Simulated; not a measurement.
## CrSnF$_{6}$: single-point calculation (part 1 of 3)

- system: CrSnF$_{6}$ (R-3, 8 atoms in the cell)
- method: DFT, r2SCAN, plane waves, PAW, Ueff = 2.48 eV on Cr d

The structure is a generated one, with these elements put on the sites of a known structure type; it need not be a known phase. The run did not end well. Figures and captions count atoms from 1; the log counts them from 0 in places.

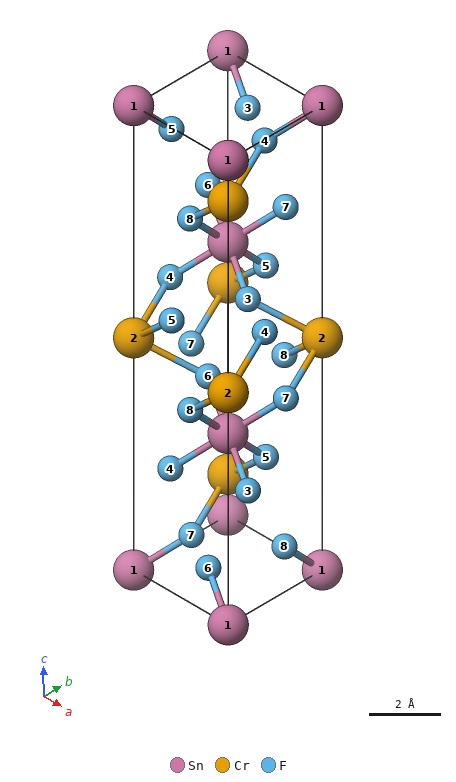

Fig. 1: The input geometry (ball-and-stick view of the cell 3 times as large as that of the calculation, set on its symmetry axes, seen at an oblique angle; atoms are numbered from 1 in the order of the input).

**The input**
```yaml
crystal:
  lattice:
    - [2.66261599, 4.61177853, 0.0]
    - [-2.66261599, 4.61177853, 0.0]
    - [0.0, -3.07451968, 4.63816845]
  atoms:
    - { symbol: Sn, position: [0.0, 0.0, 0.0], spin: 2.0 }
    - { symbol: Cr, position: [0.5, 0.5, 0.5], spin: -0.5 }
    - { symbol: F, position: [0.421, 0.809, 0.249], spin: 4.0 }
    - { symbol: F, position: [0.019, 0.421, 0.249], spin: 0.5 }
    - { symbol: F, position: [0.809, 0.019, 0.249], spin: 0.5 }
    - { symbol: F, position: [0.579, 0.191, 0.751], spin: 0.5 }
    - { symbol: F, position: [0.981, 0.579, 0.751], spin: 2.0 }
    - { symbol: F, position: [0.191, 0.981, 0.751], spin: 2.0 }
kpoints:
  mp_grid: { grid: [4, 4, 4], shift: [0, 0, 0] }
magnetization:
  spin_polarized: true
scf:
  occupations: { method: gaussian, width: 0.0691 }
hamiltonian:
  pseudopotentials: { kind: paw }
  xc: r2scan
  hubbard:
    projectors: all-electron-ortho-atomic
    sites: [{ species: Cr, l: d, u_eff: 2.48 }]
basis:
  ecutwfc: 500
output:
  forces: true
  stress: true
  eigenvalues: true
  write_density: true
  write_potential: true
  elf: true
  volumetric_format: npy
```

Run on 1 thread of an x86-64 CPU, shared host.

Command:
```bash
dft run input.yaml --threads 1 --pin off --max-ram 2560MiB --backend cpu --events-out ev --progress --plain --runs-dir out
```

**Output**
```
Warning: where an SCF of this run starts from atoms to list the orders of its open shells, F (site 2, from 0) starts with 1.00 μB on its 2p shell, in the place of the 4.00 μB that the deck gives it: its open shells can hold no more by Hund's first rule. To start from spheres of the given moment, type scf.initial_density.shell_occupations: []
Warning: where an SCF of this run starts from atoms to list the orders of its open shells, F (sites 6, 7, from 0) starts with 1.00 μB on its 2p shell, in the place of the 2.00 μB that the deck gives it: its open shells can hold no more by Hund's first rule. To start from spheres of the given moment, type scf.initial_density.shell_occupations: []
Sn: projections on atomic orbitals take those of the free atom [Kr] 4d10 5s2 5p2, of charge +0.00 (hamiltonian.pseudopotentials.projection_atoms); the dataset's partial waves leave at most 5.0e-6 of an orbital's norm unspanned inside its sphere
Cr: projections on atomic orbitals take those of the free atom [Ne] 3s2 3p6 3d5 4s1, of charge +0.00 (hamiltonian.pseudopotentials.projection_atoms); the dataset's partial waves leave at most 7.0e-7 of an orbital's norm unspanned inside its sphere
F: projections on atomic orbitals take those of the free atom [He] 2s2 2p5, of charge +0.00 (hamiltonian.pseudopotentials.projection_atoms); the dataset's partial waves leave at most 1.6e-8 of an orbital's norm unspanned inside its sphere
Engine: dft, x86_64-unknown-linux-gnu
Pseudopotentials: kind: paw
Pseudopotential: Sn, paw, valence charge 14, recommended cutoff 500 eV (meta_gga), Sn.paw
Pseudopotential: Cr, paw, valence charge 14, recommended cutoff 500 eV (meta_gga), Cr.paw
Pseudopotential: F, paw, valence charge 7, recommended cutoff 500 eV (meta_gga), F.paw
Functional definition: r2SCAN
  parameter k0 = 0.174
  parameter k1 = 0.065
  parameter a1 = 4.9479
  exchange = r2scan_x(k0 = k0, k1 = k1, a1 = a1)
  correlation = r2scan_c
Crystal: 8 atoms, lattice volume = 113.908 Å³
Basis set: ecut = 500 eV, 2879 PW (Γ), exchange–correlation on 160×160×180 points (64 copies of the dense FFT grid, shifted against one another)
Bands: 50, of which v1, the nominal top of the filled ones, is band 35 counted from 1 (34 counted from 0)
Symmetry: 1 space group operations
Space group: P1 (ITA 1), of the structure as read, at distance tolerance 4.8e-5 Å
Magnetic group: BNS 1.1 (UNI 1), of the structure as read, at distance tolerance 4.8e-5 Å
k-points: 36 of 64 (time reversal used)
Non-local potential: Sn, projectors of the file, l = 0: 2, l = 1: 2, l = 2: 2, l = 3: 2
Non-local potential: Cr, projectors of the file, l = 0: 3, l = 1: 2, l = 2: 3, l = 3: 1
Non-local potential: F, projectors of the file, l = 0: 2, l = 1: 2, l = 2: 1
PAW form: soft (Blöchl's): semilocal exchange-correlation on the pseudo side does not see the compensation charge
PAW frozen core: Sn, regenerated for the run's functional (the file was generated under x = pbe(κ = 0.804, μ = 0.2195149727645171), c = pbe(β = 0.06672455060314922))
PAW frozen core: Cr, regenerated for the run's functional (the file was generated under x = pbe(κ = 0.804, μ = 0.2195149727645171), c = pbe(β = 0.06672455060314922))
PAW frozen core: F, regenerated for the run's functional (the file was generated under x = pbe(κ = 0.804, μ = 0.2195149727645171), c = pbe(β = 0.06672455060314922))
PAW one-centre angular grid: Sn, 590 points (default); XC on 249 of its mesh's 2787 points in the sphere
PAW one-centre angular grid: Cr, 590 points (default); XC on 160 Gauss nodes
PAW one-centre angular grid: F, 302 points (default); XC on 160 Gauss nodes
Initial density: superposition of atomic densities (chi_scale 0.1, normalization cell, long waves kept (reshape's long-wave potential 0.09 eV rms))
Starting moments: Σ|m| = 12 μB on 8 of 8 sites
Initial wavefunctions: pseudopotential atomic-orbital guess
Functional: x = r2scan, c = r2scan; τ floored in thin density (d = 2e-4 eV/Å³)
```

The run behind this (8 atoms in its input) was stopped at its time limit after 7.9 min of wall time on one thread (processor not recorded). The program was a development build.
